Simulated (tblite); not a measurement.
**Molecular dynamics, with input and output: C$_{4}$H$_{15}$OPSi$_{2}$**

- system: C$_{4}$H$_{15}$OPSi$_{2}$
- method: GFN2-xTB Langevin dynamics, gas phase (tblite 0.8.0)

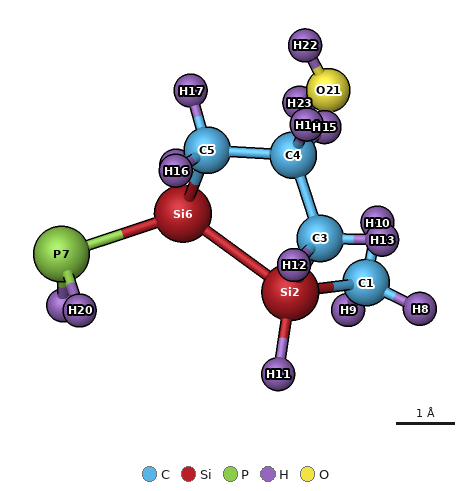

The input geometry (ball-and-stick view, seen at a tilt; atoms are numbered from 1 in the order of the input).

Key numbers:

- outcome: finished
- mean temperature over the second half: 97 K
- trajectory: 27 frames kept, 1950 fs
- hardware: 1 CPU thread, shared host
- wall time: 42 s
- peak memory: 0.27 GiB

Input file:
```
{"job": {"kind": "md", "xc": "GFN2-xTB", "basis": "xTB", "temperature": 100.0, "steps": 4000}, "charge": 0, "multiplicity": 1, "parts": [{"atoms": "0-19", "charge": 0, "multiplicity": 1}, {"atoms": "20-22", "charge": 0, "multiplicity": 1}]}
C     -1.594295    -1.825020     1.126615
Si    -0.740023    -0.946646    -0.325852
C     -1.366060     0.857504    -0.500737
C     -0.511232     1.767161     0.384377
C      0.976826     1.617445     0.074270
Si     1.446635    -0.244114     0.117552
P      3.157233    -0.511043    -1.320335
H     -2.664277    -1.910737     0.962877
H     -1.203230    -2.827412     1.269816
H     -1.444043    -1.271516     2.048302
H     -1.002359    -1.693440    -1.573832
H     -1.278501     1.186434    -1.538060
H     -2.415121     0.965014    -0.225543
H     -0.813971     2.810174     0.249588
H     -0.687629     1.506035     1.429097
H      1.178321     2.017910    -0.922749
H      1.562476     2.217497     0.770811
H      2.080519    -0.569217     1.417896
H      3.145599    -1.890069    -1.255433
H      2.372190    -0.504225    -2.457182
O      0.017585     0.167008     3.420477
H      0.509471     0.977607     3.567307
H      0.620785    -0.559990     3.587159
```

The first line tells a small driver script what to run in tblite; the rest is the geometry in Å.

Run as:
```bash
OMP_NUM_THREADS=1 python <driver script> task.json out
```

Log:
```
t/fs     T/K      E/eV
    0.0   116.7   -713.38160
   75.0    71.5   -713.20749
  150.0    63.2   -713.10698
  225.0    74.0   -713.11484
  300.0    77.0   -713.16927
  375.0    95.6   -713.14579
  450.0    95.0   -713.16141
  525.0    86.5   -713.13293
  600.0    79.9   -713.12131
  675.0    94.5   -713.16152
  750.0    88.5   -712.98237
  825.0   105.2   -713.15284
  900.0    81.0   -713.10571
  975.0    96.2   -713.19922
 1050.0    96.9   -713.08052
 1125.0    91.5   -713.07297
 1200.0   108.5   -713.03597
 1275.0    90.0   -713.04287
 1350.0    84.8   -713.07021
 1425.0   106.8   -713.11960
 1500.0   103.0   -713.10064
 1575.0    70.9   -713.07125
 1650.0    83.7   -713.12121
 1725.0   116.6   -713.09800
 1800.0   112.6   -713.09578
 1875.0   106.4   -713.15428
 1950.0    85.5   -713.15738
```

Trajectory as extended XYZ (Å, eV, eV/Å), 4 of the 27 frames kept, from step=0 to step=3900:
```
23
Properties=species:S:1:pos:R:3:forces:R:3 step=0 time_fs=0.0 energy=-713.38160 temperature=116.7
C    -1.6529   -1.8831    0.6785   -0.0020  -0.0010  -0.0010
Si   -0.7986   -1.0047   -0.7740    0.0040   0.0030  -0.0080
C    -1.4246    0.7994   -0.9488    0.0040   0.0030  -0.0010
C    -0.5698    1.7091   -0.0637    0.0000   0.0020   0.0040
C     0.9183    1.5593   -0.3738    0.0030   0.0010  -0.0020
Si    1.3881   -0.3022   -0.3306    0.0000  -0.0040   0.0110
P     3.0987   -0.5691   -1.7684   -0.0010  -0.0030   0.0010
H    -2.7228   -1.9688    0.5148   -0.0060  -0.0020  -0.0090
H    -1.2618   -2.8855    0.8217    0.0020  -0.0050   0.0080
H    -1.5026   -1.3296    1.6002    0.0000   0.0070   0.0010
H    -1.0609   -1.7515   -2.0219    0.0030   0.0000   0.0010
H    -1.3371    1.1283   -1.9862   -0.0040   0.0020  -0.0020
H    -2.4737    0.9069   -0.6736    0.0050  -0.0030   0.0010
H    -0.8725    2.7521   -0.1985   -0.0140  -0.0010  -0.0020
H    -0.7462    1.4479    0.9810   -0.0020   0.0030   0.0060
H     1.1198    1.9598   -1.3709    0.0030   0.0000  -0.0060
H     1.5039    2.1594    0.3227    0.0000   0.0010   0.0030
H     2.0220   -0.6273    0.9698    0.0000   0.0050  -0.0080
H     3.0870   -1.9482   -1.7035   -0.0080  -0.0020   0.0050
H     2.3136   -0.5623   -2.9053    0.0010   0.0000  -0.0020
O    -0.0410    0.1089    2.9724    0.0130   0.0010   0.0020
H     0.4509    0.9195    3.1192   -0.0020  -0.0020  -0.0020
H     0.5622   -0.6181    3.1391   -0.0020  -0.0060   0.0000
23
Properties=species:S:1:pos:R:3:forces:R:3 step=1350 time_fs=675.0 energy=-713.16152 temperature=94.5
C    -1.5107   -1.6761    0.6748    0.2040  -0.3770   0.3710
Si   -0.7094   -0.8537   -0.8000    0.7620   0.1470  -0.6230
C    -1.2974    0.9105   -1.2260   -0.4060  -0.2730  -0.3400
C    -0.4734    1.8538   -0.3846    0.2580   1.2080   0.1860
C     1.0392    1.7110   -0.5697   -0.1310  -0.2260  -0.0920
Si    1.5018   -0.1337   -0.3366   -0.7280   0.1840  -0.4590
P     3.1442   -0.4150   -1.8211    0.4130  -0.7940   0.0690
H    -2.3988   -2.2294    0.3690    0.1920   0.0350   0.3590
H    -0.7605   -2.3367    1.1228   -0.4420  -0.2300  -0.1650
H    -1.7385   -0.9668    1.4540   -0.3670   0.1910   0.0290
H    -0.8350   -1.7511   -1.9665   -0.0430   0.0000  -0.0420
H    -1.1353    1.1276   -2.2939   -0.0490  -0.0720   0.3130
H    -2.3744    1.0457   -1.0345    0.3860   0.0600  -0.0300
H    -0.7440    2.9094   -0.5883   -0.0520  -0.3370  -0.0600
H    -0.6682    1.7029    0.6800   -0.1880  -0.1380  -0.1020
H     1.4077    2.0635   -1.5390   -0.3580  -0.0420  -0.0580
H     1.5036    2.3548    0.1586    0.3040   0.2200   0.3090
H     2.0855   -0.2524    0.9921    0.2560  -0.1630   0.3530
H     3.4325   -1.7072   -1.3606    0.1250   0.4020  -0.0380
H     2.4113   -0.9863   -2.8434   -0.1950   0.2030  -0.0320
O    -0.3821    0.5977    2.7380    0.0010   0.1300  -0.0450
H     0.4127    1.1255    2.7919    0.1160   0.2590  -0.0690
H    -0.1710   -0.2088    3.1985   -0.0590  -0.3870   0.1680
23
Properties=species:S:1:pos:R:3:forces:R:3 step=2550 time_fs=1275.0 energy=-713.04287 temperature=90.0
C    -1.8538   -1.9439   -0.1002   -0.3410  -0.3010   0.2470
Si   -0.7608   -1.0113   -1.3964   -0.5010  -0.0350  -0.2430
C    -1.2872    0.8647   -1.4509   -0.3140  -0.8530  -0.2480
C    -0.3815    1.5966   -0.4967    0.1740   0.3790   0.1170
C     1.0778    1.3518   -0.8380    0.2240   0.4580   0.4190
Si    1.4409   -0.5150   -0.7029   -1.0790   0.1060   0.4720
P     3.4072   -0.8218   -1.6101    0.6710   0.1820  -0.9010
H    -2.8507   -2.2539   -0.4420    0.3950   0.1490  -0.4260
H    -1.4058   -2.8792    0.2971   -0.0470   0.8320  -0.1650
H    -2.1002   -1.2593    0.7188    0.4720  -0.2400   0.0330
H    -1.0404   -1.5932   -2.7421    0.0980   0.0110   0.2000
H    -1.2854    1.3136   -2.4580    0.3510  -0.2370   0.3330
H    -2.3044    0.9771   -1.1104   -0.4670  -0.0350   0.1390
H    -0.6163    2.6574   -0.5374    0.0850   0.3480  -0.0420
H    -0.5442    1.2996    0.5475   -0.1060  -0.1530  -0.2360
H     1.3059    1.6654   -1.8638   -0.0980   0.1590   0.1610
H     1.6536    1.9839   -0.1505    0.2430  -0.2200  -0.2670
H     1.6199   -0.9324    0.7106    0.1150   0.0490  -0.0110
H     2.9802   -1.9387   -2.3009    0.1590   0.0080  -0.1400
H     3.2540    0.0573   -2.7290   -0.0320  -0.6000   0.6120
O    -0.3556    0.3093    2.9191   -0.2390  -0.1850   0.0770
H     0.6013    0.3000    2.9839   -0.0400  -0.0930   0.0640
H    -0.7130   -0.4115    3.4566    0.2750   0.2710  -0.1930
23
Properties=species:S:1:pos:R:3:forces:R:3 step=3900 time_fs=1950.0 energy=-713.15738 temperature=85.5
C    -1.8676   -1.8815    1.1970   -0.2360   0.2590  -1.1520
Si   -1.0853   -1.3853   -0.4862    0.7100  -0.6170   0.2390
C    -1.5103    0.3550   -1.1093   -0.0740   0.2370   0.0000
C    -0.5983    1.3261   -0.3542    0.1300   0.1370   0.3970
C     0.8868    0.9906   -0.5962    0.1220   1.0440  -0.1310
Si    1.2231   -0.8447   -0.2293   -0.8270  -0.3560  -0.6960
P     2.8365   -1.4699   -1.6782   -0.4090   0.2940  -0.4800
H    -2.9365   -1.9159    1.0782   -0.4820  -0.0300  -0.0060
H    -1.5656   -2.8603    1.5143    0.3240  -0.1750   0.2430
H    -1.6593   -1.1196    1.9194    0.2810   0.0730   0.4250
H    -1.3263   -2.3454   -1.5892   -0.1700  -0.0360   0.1400
H    -1.3129    0.4004   -2.1932   -0.1550   0.1750   0.3740
H    -2.5527    0.6357   -0.9273    0.1410  -0.0220  -0.1900
H    -0.8486    2.3713   -0.5855    0.2710  -0.1490  -0.3720
H    -0.8247    1.2516    0.7229    0.1800  -0.2120  -0.2540
H     1.1706    1.2655   -1.6317   -0.2510  -0.2320   0.3440
H     1.5421    1.6218    0.0323   -0.4000  -0.0870  -0.1470
H     1.8020   -0.9245    1.0815    0.4510  -0.1250   0.6790
H     2.4974   -2.7943   -1.7602   -0.0200  -0.2890   0.1980
H     2.0087   -1.2137   -2.7887    0.3840   0.0490   0.3210
O    -0.1063    0.2400    2.8585   -0.1350  -0.1380   0.4620
H     0.0540   -0.0072    3.7749   -0.1810  -0.1230  -0.0530
H     0.6379    0.7836    2.6299    0.3440   0.3240  -0.3410
```

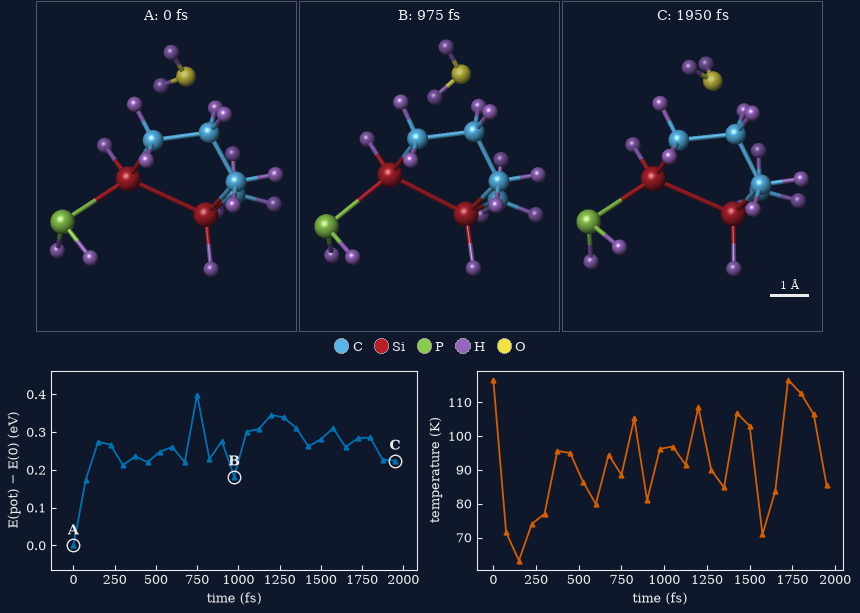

Frames of the molecular dynamics (ball-and-stick, seen at a tilt) above the curves, on which the letters mark them. The trajectory kept here has 27 frames over 1950 fs. The temperature starts at 117 K, ranges from 63 to 117 K and averages 97 K over the second half. The potential energy ends 0.224 eV above its first value. After an unweighted best fit of the last frame on the first, the root-mean-square displacement is 0.44 Å, and H22 has moved furthest (1.42 Å).

Hardware used: one thread of Arm Neoverse V2. The machine was shared with other jobs.
